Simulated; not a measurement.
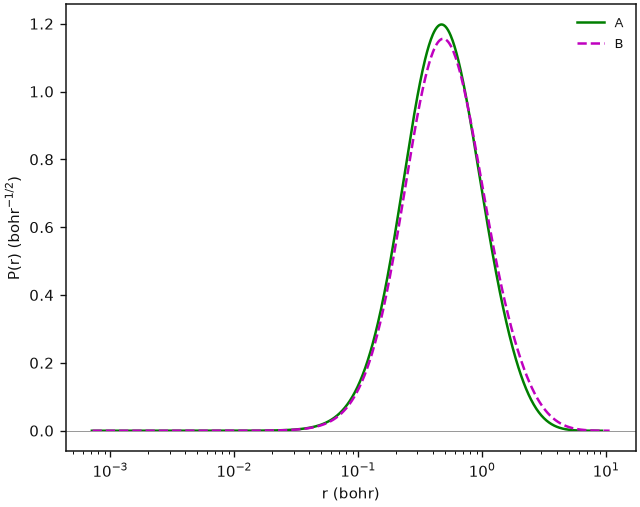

Two nuclei with the same 69 electrons, [Xe] 4f14 6s1 (high spin), were computed: Lu²⁺; Yb⁺. Level of theory: scalar-relativistic Kohn-Sham, LB94 model potential, spin-polarised, spherical densities, finite nucleus. Computed with the in-house radial solver.

The plot shows P(r) = r R(r) of the 4f up orbital in both runs (large components where relativistic).

> Which curve belongs to which run?

A is Lu²⁺ (⟨r⟩ = 0.707 bohr, eigenvalue −35.8 eV); B is Yb⁺ (⟨r⟩ = 0.764 bohr, eigenvalue −17.4 eV). The larger nuclear charge pulls the orbital in.

Of two timed runs behind this, the shorter took 9.3 s of wall time and the longer 9.8 s, on one thread (processor not recorded).
